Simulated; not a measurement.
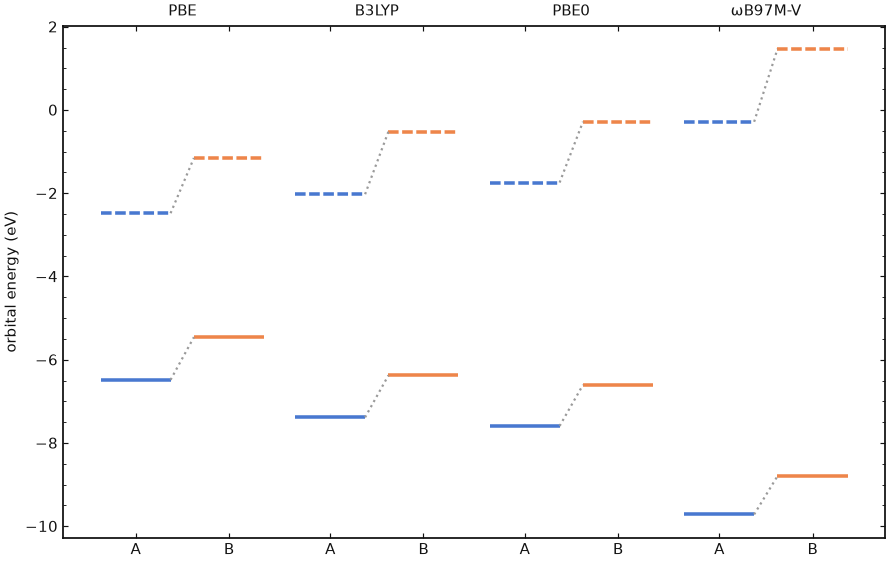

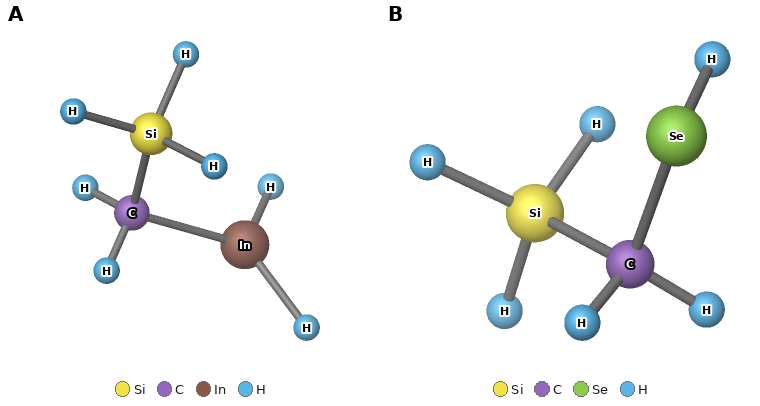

One change: A, CH₇InSi (SMILES [SiH3][CH2][InH2]), becomes B, CH₆SeSi (SMILES [SiH3]C[SeH]). InH₂ on C is replaced by SeH. HOMO (solid) and LUMO (dashed) computed in def2-TZVPP at PBE0-D4/def2-TZVP geometries, both minima by their frequencies, gas phase. Empty levels above zero depend strongly on the basis.

Question: What does the change do to HOMO and LUMO?

Answer: PBE: the HOMO rises by 1.03 eV, the LUMO rises by 1.33 eV, and the separation goes from 4.00 to 4.30 eV. B3LYP: the HOMO rises by 1.01 eV, the LUMO rises by 1.51 eV, and the separation goes from 5.36 to 5.86 eV. PBE0: the HOMO rises by 0.99 eV, the LUMO rises by 1.46 eV, and the separation goes from 5.85 to 6.32 eV. ωB97M-V: the HOMO rises by 0.92 eV, the LUMO rises by 1.75 eV, and the separation goes from 9.43 to 10.26 eV.

Question: Do the functionals agree on the effect?

Answer: They agree on the direction for both levels; the HOMO shift lies between 0.92 and 1.03 eV and the LUMO shift between 1.33 and 1.75 eV, while the separations themselves differ by up to 6.0 eV between functionals.

Known limits of this run: core potentials past krypton; spin-orbit coupling is left out, and with In it can shift these values.
